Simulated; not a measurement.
Single-point calculation of ZnSb$_{2}$C

ZnSb$_{2}$C (P-4m2, 4 atoms in the cell), computed with DFT, PBEsol, plane waves, PAW, no spin polarisation.

The structure was built on a prototype by a generator; it need not be a known phase. The geometry comes from this level: r2SCAN. It belongs to a series of runs on one base structure; here: drawn settings. Figures and captions count atoms from 1; the log counts them from 0 in places.

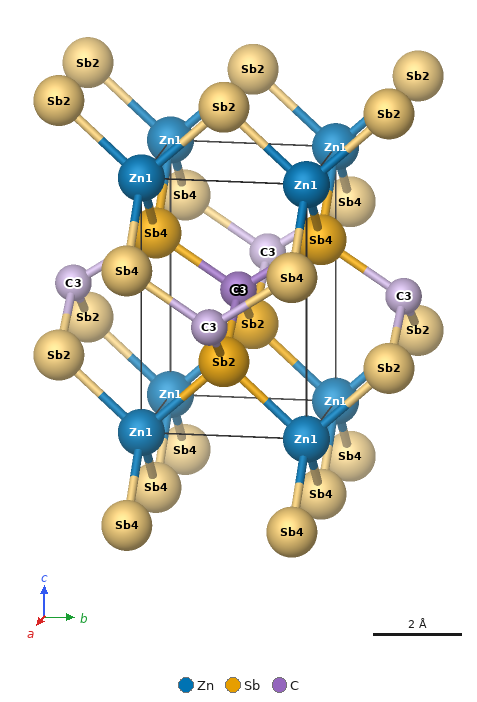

*The structure (ball-and-stick view of the cell of the calculation, seen slightly off an axis; neighbours outside the cell are drawn fainter; atoms are numbered from 1 in the order of the input).*

**Input**
```yaml
crystal:
  lattice:
    - [3.8273790815, 0.0, 0.0]
    - [0.0, 3.8273790815, 0.0]
    - [0.0, 0.0, 5.9708967051]
  atoms:
    - { symbol: Zn, position: [0.0, 0.0, 0.0] }
    - { symbol: Sb, position: [0.0, 0.5, 0.2909733445] }
    - { symbol: C, position: [0.5, 0.5, 0.5] }
    - { symbol: Sb, position: [0.5, 0.0, 0.7090266555] }
kpoints:
  mp_grid: { grid: [6, 6, 4] }
hamiltonian:
  xc: pbesol
scf:
  occupations: { method: fermi_dirac, width: 0.02 }
output:
  optics:
    e_range: [0, 20]
    de: 0.05
    sigma: 0.25
    scissors: 0
    scheme: fermi_dirac
    drude_damping: 0.1
    bands: auto
    kdotp_interpolation: "off"
```

Machine: 4 threads of Arm Neoverse N1, 98 GiB of memory available, shared host.

Launch command:
```bash
dft run input.yaml --threads 4 --pin off --max-ram 3686MiB --backend cpu --events-out ev --progress --plain --runs-dir out
```

**What the program printed**
```
Engine: dft, aarch64-unknown-linux-gnu
Pseudopotentials: kind: paw
Pseudopotential: Zn, paw, valence charge 12, recommended cutoff 420 eV (normal), Zn.paw
Pseudopotential: Sb, paw, valence charge 15, recommended cutoff 420 eV (normal), Sb.paw
Pseudopotential: C, paw, valence charge 4, recommended cutoff 420 eV (normal), C.paw
Functional definition: PBEsol
  exchange = pbesol_x
  correlation = pbesol_c
Crystal: 4 atoms, lattice volume = 87.467 Å³
Basis set: ecut = 420 eV, 1731 PW (Γ)
Bands: 28, of which v1, the nominal top of the filled ones, is band 23 counted from 1 (22 counted from 0)
Symmetry: 8 space group operations
Space group: P-4m2 (ITA 115), of the structure as read, at distance tolerance 4.4e-5 Å
k-points: 30 of 144 (time reversal used)
Non-local potential: Zn, projectors of the file, l = 0: 2, l = 1: 2, l = 2: 3, l = 3: 1
Non-local potential: Sb, projectors of the file, l = 0: 2, l = 1: 2, l = 2: 2, l = 3: 2
Non-local potential: C, projectors of the file, l = 0: 2, l = 1: 2, l = 2: 1
PAW form: soft (Blöchl's): semilocal exchange-correlation on the pseudo side does not see the compensation charge
PAW frozen core: Zn, regenerated for the run's functional, and the local potential with it (the file was generated under x = pbe(κ = 0.804, μ = 0.2195149727645171), c = pbe(β = 0.06672455060314922))
PAW frozen core: Sb, regenerated for the run's functional, and the local potential with it (the file was generated under x = pbe(κ = 0.804, μ = 0.2195149727645171), c = pbe(β = 0.06672455060314922))
PAW frozen core: C, regenerated for the run's functional, and the local potential with it (the file was generated under x = pbe(κ = 0.804, μ = 0.2195149727645171), c = pbe(β = 0.06672455060314922))
PAW one-centre angular grid: Zn, 590 points (default); XC on 64 Gauss nodes
PAW one-centre angular grid: Sb, 590 points (default); XC on 64 Gauss nodes
PAW one-centre angular grid: C, 110 points (default); XC on 64 Gauss nodes
Initial density: superposition of atomic densities (neutral atoms: chi_scale 0, normalization atom), corrected by the library's trained network
Initial wavefunctions: pseudopotential atomic-orbital guess
Functional: x = pbesol(κ = 0.804, μ = 0.12345679012345678), c = pbesol(β = 0.046)
SCF iter   1: F=—  HF=-16340.750880 eV  |F-HF|=—  |Δ(HF+E_count)|=         —  Δρ=8.68e-3  dr2=1.10e-1  ethr=1.77e-3  ⟨swp⟩=6.5  Hψ=3928  notcnv=0
preconditioner: auto → Resta (q_TF=auto, 2.451 Å⁻¹)  ε∞=5.8  [insulator: Δε(μ)=0.159 eV  Ē_g=9.234 eV  σ=0.020 eV  W_gap=0.96  n_scr=20 (ndim 8)  ℏωp=20.2 eV  f_vac=0.017  D(μ)=0.08/eV (n_scr^D=0)  ε∞_Penn≈5.8]
SCF iter   2: F=—  HF=-16340.728275 eV  |F-HF|=—  |Δ(HF+E_count)|=   2.26e-2  Δρ=2.63e-3  dr2=7.06e-3  ethr=2.40e-4  ⟨swp⟩=2.4  Hψ=1294  notcnv=0  defer=9
SCF iter   3: F=—  HF=-16340.726682 eV  |F-HF|=—  |Δ(HF+E_count)|=   1.59e-3  Δρ=1.43e-3  dr2=2.22e-3  ethr=1.53e-5  ⟨swp⟩=2.9  Hψ=1609  notcnv=0  defer=10
SCF iter   4: F=—  HF=-16340.726254 eV  |F-HF|=—  |Δ(HF+E_count)|=   4.28e-4  Δρ=7.50e-4  dr2=3.49e-4  ethr=4.83e-6  ⟨swp⟩=2.0  Hψ=1305  notcnv=0  defer=10
SCF iter   5: F=—  HF=-16340.726115 eV  |F-HF|=—  |Δ(HF+E_count)|=   1.39e-4  Δρ=2.02e-4  dr2=5.80e-5  ethr=7.58e-7  ⟨swp⟩=2.0  Hψ=1190  notcnv=0  defer=10
SCF iter   6: F=—  HF=-16340.726113 eV  |F-HF|=—  |Δ(HF+E_count)|=   2.15e-6  Δρ=7.79e-5  dr2=6.24e-6  ethr=1.26e-7  ⟨swp⟩=2.0  Hψ=1151  notcnv=0  defer=10
SCF iter   7: F=—  HF=-16340.726115 eV  |F-HF|=—  |Δ(HF+E_count)|=   1.59e-6  Δρ=1.37e-5  dr2=2.28e-7  ethr=1.36e-8  ⟨swp⟩=2.0  Hψ=1215  notcnv=0  defer=10
SCF iter   8: F=—  HF=-16340.726118 eV  |F-HF|=—  |Δ(HF+E_count)|=   3.34e-6  Δρ=4.62e-6  dr2=1.98e-8  ethr=4.95e-10  ⟨swp⟩=3.0  Hψ=1550  notcnv=0  defer=10
SCF iter   9: F=—  HF=-16340.726118 eV  |F-HF|=—  |Δ(HF+E_count)|=   6.42e-9  Δρ=1.06e-6  dr2=1.27e-9  ethr=4.31e-11  ⟨swp⟩=2.0  Hψ=1519  notcnv=0  defer=10
SCF iter  10: F=—  HF=-16340.726118 eV  |F-HF|=—  |Δ(HF+E_count)|=  2.98e-10  Δρ=5.29e-7  dr2=1.37e-10  ethr=2.75e-12  ⟨swp⟩=2.0  Hψ=1519  notcnv=0  defer=10
SCF iter  11: F=—  HF=-16340.726118 eV  |F-HF|=—  |Δ(HF+E_count)|=  5.28e-11  Δρ=1.76e-7  dr2=3.94e-11  ethr=1.00e-12  ⟨swp⟩=1.8  Hψ=1075  notcnv=0  defer=10
SCF iter  12: F=-16340.726118 eV  HF=-16340.726118 eV  |F-HF|=7.28e-12  |Δ(HF+E_count)|=  3.64e-12  Δρ=6.75e-8  dr2=6.12e-12  ethr=1.00e-12  ⟨swp⟩=3.6  Hψ=2305  notcnv=0
SCF 1 converged in 12 iterations: F = -16340.726118 eV  dr2 = 6.12e-12
  greatest PAW one-centre occupation: 0.996 electrons in one spin orbital (limit 2), on the Sb atom at site 1 (counted from 0), in its partial waves of l = 2
```

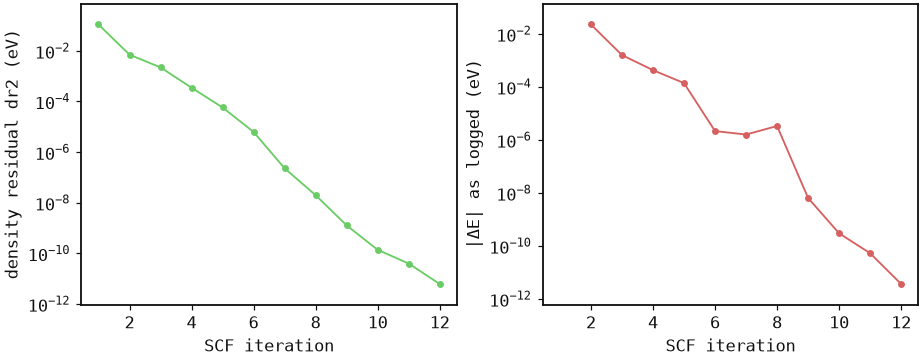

*Convergence of the self-consistent field: density residual dr2 and size of the energy change against the SCF iteration.*

The residual falls at every step.

```
NSCF: frozen V_eff on 30 k-points
SCF converged after 12 iterations
Free energy (F): -16340.726118 eV
Harris-Foulkes:  -16340.726118 eV  (|F-HF|=7.28e-12)
Internal energy: -16340.725746 eV  (E = F + TS)
E sigma→0 (E₀):  -16340.725932 eV
Entropy (-TS):   -0.000372 eV (-0.093 meV/atom)
Fermi energy:    9.585652 eV
--- Per-component energies (eV) ---
  E_band       = -325.295909
  E_kinetic    = 629.253349
  E_local      = -5193.938891  (includes V_loc(G=0)·N_el)
  E_nonlocal   = 1369.383676
  E_hartree    = 2280.921806
  E_xc         = -457.370806
  E_vxc        = -303.813542  (∫ρ·V_xc dr)
  E_paw        = -10883.406142  (= ΣΔE_a)
  E_vpaw       = -1388.023748  (= ΣTr[D̂ρ^β])
  E_aug_tail   = -0.000380  (compensation charges beyond the density's cutoff)
  E_ewald      = -4087.050528
  E_core_change = 1.482169  (= ΣΔE_core)
  E_smearing   = -0.000372  (= −TS)
  E_closure    = 0.000000  (closes the sum)
  Σ components = -16340.726118   (vs F -16340.726118, Δ=0.00e0)
--- Band table (eV; the first three rows and the last of 30) ---
  k-point 0: bands = ["-19.9926", "-19.9856", "-19.9702", "-19.9702", "-19.9362", "-19.9256", "-19.9144", "-19.9144", "-19.9028", "-19.9009", "-4.5279", "-0.5891", "1.0890", "1.6989", "1.6989", "1.7707", "1.8065", "1.8518", "5.4083", "5.4083", "7.6484", "8.5118", "10.0539", "10.3758", "10.3758", "12.1996", "12.1996", "12.5182"]
  k-point 1: bands = ["-19.9922", "-19.9860", "-19.9698", "-19.9698", "-19.9358", "-19.9259", "-19.9147", "-19.9147", "-19.9031", "-19.9006", "-4.4468", "-1.1724", "1.3634", "1.6913", "1.6913", "1.7574", "1.8518", "2.5082", "5.4983", "5.4983", "6.6128", "8.9331", "9.7613", "9.7613", "9.8834", "12.9262", "13.0623", "13.0623"]
  k-point 2: bands = ["-19.9916", "-19.9864", "-19.9695", "-19.9695", "-19.9355", "-19.9262", "-19.9151", "-19.9151", "-19.9034", "-19.9003", "-4.3546", "-1.5863", "1.4175", "1.6837", "1.6837", "1.7583", "1.8518", "3.5590", "5.4896", "5.5965", "5.5965", "9.2434", "9.3327", "9.3327", "9.6242", "13.5093", "13.8392", "13.8392"]
  k-point 29: bands = ["-19.9956", "-19.9598", "-19.9598", "-19.9559", "-19.9414", "-19.9414", "-19.9315", "-19.9119", "-19.8858", "-19.8858", "-1.7635", "-0.4101", "-0.4101", "1.6827", "1.7482", "1.8368", "1.9693", "1.9693", "4.6059", "4.6077", "5.2223", "5.4758", "5.4758", "11.9823", "12.2029", "12.6058", "12.6058", "13.9988"]
```

**File optics_head.txt**
```
# E[eV]	eps2_interband_xx	eps2_interband_yy	eps2_interband_zz	eps2_interband_xy	eps2_interband_xz	eps2_interband_yz	eps1_interband_xx	eps1_interband_yy	eps1_interband_zz	eps1_interband_xy	eps1_interband_xz	eps1_interband_yz	eps2_xx	eps2_yy	eps2_zz	eps2_xy	eps2_xz	eps2_yz	eps1_xx	eps1_yy	eps1_zz	eps1
# format = dft-optics/6
# intraband_term = drude
# n_periodic_directions = 3
# eps1_interband_at_0(xx yy zz xy xz yz) = 21.944685 21.944685 28.989853 0.000000 0.000000 -0.000000
# eps1_interband_at_0_completed(xx yy zz) = 21.967898 21.967898 29.013075
# k_sum = mesh_points (output.optics.kdotp_interpolation: off)
# f_sum_interband_n_eff(xx yy zz) = 38.106611 38.106611 40.617412
# f_sum_interband_n_eff_momentum_only(xx yy zz) = 17.245449 17.245449 19.826572
# fermi_ev = 9.585652
# fermi_mp_grid = 6 6 4
# fermi_mp_shift = 0 0 0
# occupation_method = fermi_dirac
# smearing_width_ev = 2e-2
# intraband_participation_number = 5.128388 of 144 mesh points
# drude_damping_ev = 1e-1
# drude_plasma_energy_squared_ev2(xx yy zz xy xz yz) = 3.101512 3.101512 0.014178 -0.000000 0.000000 -0.000000
# drude_plasma_energy_ev(xx yy zz) = 1.761111 1.761111 0.119069
# intraband_mesh_error_estimate(xx yy zz lowest highest) = -0.747687 -0.747687 -0.998018 -0.998018 -0.747687
# f_sum_intraband_n_eff(xx yy zz) = 0.196744 0.196744 0.000899
# unresolved_interband_energy_squared_ev2(xx yy zz xy xz yz) = 0.000000 0.000000 0.000000 0.000000 0.000000 0.000000
# f_sum_unresolved_interband_n_eff(xx yy zz) = 0.000000 0.000000 0.000000
# f_sum_n_eff(xx yy zz) = 38.303355 38.303355 40.618312 of n_electrons = 46.000000
# loss_f_sum_n_eff(xx yy zz) = 38.303196 38.303196 40.618311
# perfect_screening_sum(xx yy zz) = 1.000000 1.000000 1.000000
# perfect_screening_sum_on_rows(xx yy zz) = 0.999998 0.999998 0.969135
# perfect_screening_limit(xx yy zz) = 1.000000 1.000000 1.000000
# the maxima of the summed bands' own loss function (the loss_summed_bands columns) are measured between the rows too: peak_sampling_summed_bands says what part of their heights the rows count for, and missed_extrema_summed_bands lists those of which they count for under four fifths, the half width
# peak_sampling_summed_bands_xx(least_part_sampled least_sampled_at_ev n_extrema n_missed) = 9.902819e-1 0.4145996949023241 6 0
# peak_sampling_summed_bands_yy(least_part_sampled least_sampled_at_ev n_extrema n_missed) = 9.902819e-1 0.41459969490232407 6 0
# peak_sampling_summed_bands_zz(least_part_sampled least_sampled_at_ev n_extrema n_missed) = 2.565936e-2 0.005143283437180952 7 1
# missed_extrema_summed_bands_zz_0(kind at_ev height curvature_half_width_ev lorentzian_area_ev part_sampled) = finite 0.005143283437180952 1.813190e-2 7.279390e-3 4.146563e-4 2.565936e-2
# peak_sampling_completed and missed_extrema_completed say the same of the loss function that is bounded in the bands left out (the loss_completed columns), of its maxima between two points that are bounded alone
# peak_sampling_completed_xx(least_part_sampled least_sampled_at_ev n_extrema n_missed) = 9.906709e-1 0.4142879009915735 6 0
# peak_sampling_completed_yy(least_part_sampled least_sampled_at_ev n_extrema n_missed) = 9.906709e-1 0.4142879009915734 6 0
# peak_sampling_completed_zz(least_part_sampled least_sampled_at_ev n_extrema n_missed) = 9.998850e-1 14.082315325109404 6 0
# n_bands = 113
# n_bands_set_by = photon_energy
# the loss_summed_bands columns' heights are not shown to be converged in n_bands (drawn for output.optics.bands)
# valid_up_to_ev = 44.570923
# evaluated_top_ev = 85.300000
# all_electron_strengths = true
# band_completion = completed
# the eps1, eps2 and loss_summed_bands columns, and eps_inf_summed_bands or eps1_interband_at_0, are the summed bands' own on every row. eps_inf is eps_inf_completed where that is given along all three axes. loss_summed_bands is the loss function of that eps1 and eps2 (beside carriers the total's).
# response = whole
# tolerance = 0.01
# method = lanczos_chains
# lanczos_steps = 4
# chains_run = together
# ended_by = wanted_rows_settled
# boundable_up_to_ev = 44.716986
# wanted_up_to_ev = 35.173922
# the run works to bound the rows up to wanted_up_to_ev and no higher ones, so that a peak of the completed columns over that energy may read nan with no warning: a higher spectra_wanted_up_to under output.optics.bands (a deck at auto types it in the place of auto) has the run work for it too
# bound_at_0(xx yy zz) = bounded bounded bounded
# rows_by_bound_xx(bounded bounds_too_wide limited_by_band_error limited_by_mesh_spread above_boundable_range not_finite) = 400 0 0 0 0 0
# rows_by_bound_yy(bounded bounds_too_wide limited_by_band_error limited_by_mesh_spread above_boundable_range not_finite) = 400 0 0 0 0 0
# rows_by_bound_zz(bounded bounds_too_wide limited_by_band_error limited_by_mesh_spread above_boundable_range not_finite) = 400 0 0 0 0 0
# bounded_ranges_ev_xx = 0.050000-20.000000
# bounded_ranges_ev_yy = 0.050000-20.000000
# bounded_ranges_ev_zz = 0.050000-20.000000
```

**Key numbers**

```json
{"quantity": "outcome", "value": "converged"}
{"quantity": "space group (tolerance 0.01 Å)", "value": "P-4m2 (115)"}
{"quantity": "electrons treated", "value": "46"}
{"quantity": "free energy", "value": "−16340.7261 eV"}
{"quantity": "Fermi energy", "value": "9.586 eV"}
{"quantity": "band gap", "value": "none (metallic)"}
{"quantity": "wall time", "value": "29 s (CPU time 1.9 min)"}
{"quantity": "peak memory", "value": "0.69 GiB"}
```

**Notes**

Settings chosen away from the usual ones: drawn settings. Warnings of the run: the optical spectrum is taken on partly filled bands.
